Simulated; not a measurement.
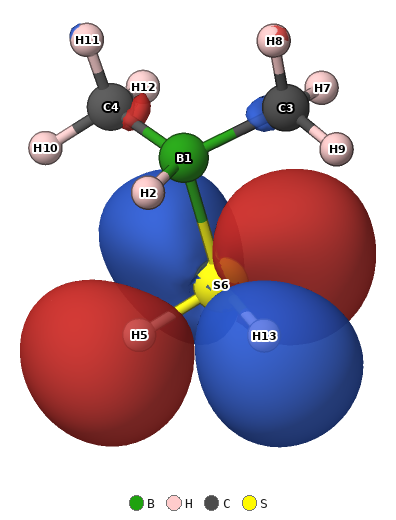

The picture shows: C₂H₉BS. The LUMO at ±0.08 Å⁻³ᐟ² (blue and red are the two phases), seen at an oblique angle.

The reactant side of a reaction path; geometry: PBE0-D4/def2-TZVP.

These are results of RKS PBE0-D4/def2-TZVPP, not measurements.

```xyz
13

B     0.1304   -0.3804    0.0860
H     0.0027   -1.4837    0.5708
C     0.0850   -0.3179   -1.5113
C     1.1712    0.5829    0.8254
H    -1.8084    0.1423    1.9224
S    -1.7364    0.4780    0.6230
H     0.0328    0.7011   -1.9114
H     1.0216   -0.7482   -1.8859
H    -0.7208   -0.9019   -1.9680
H     1.0842    0.5962    1.9168
H     2.1793    0.2114    0.6059
H     1.1412    1.6195    0.4709
H    -2.5827   -0.4992    0.2556
```

Question: What is the character of this orbital?

Answer: By Hirshfeld shares it lies mainly on S6 (about 55 %), H5 (about 20 %) and H13 (about 20 %). Its energy is −0.23 eV.

Run time: the PBE0-D4/def2-TZVPP run behind this (13 atoms in its input) needed 2.3 s of wall time on 4 threads of Arm Neoverse V2. The host was shared, so the time is rough. The program was a development build.
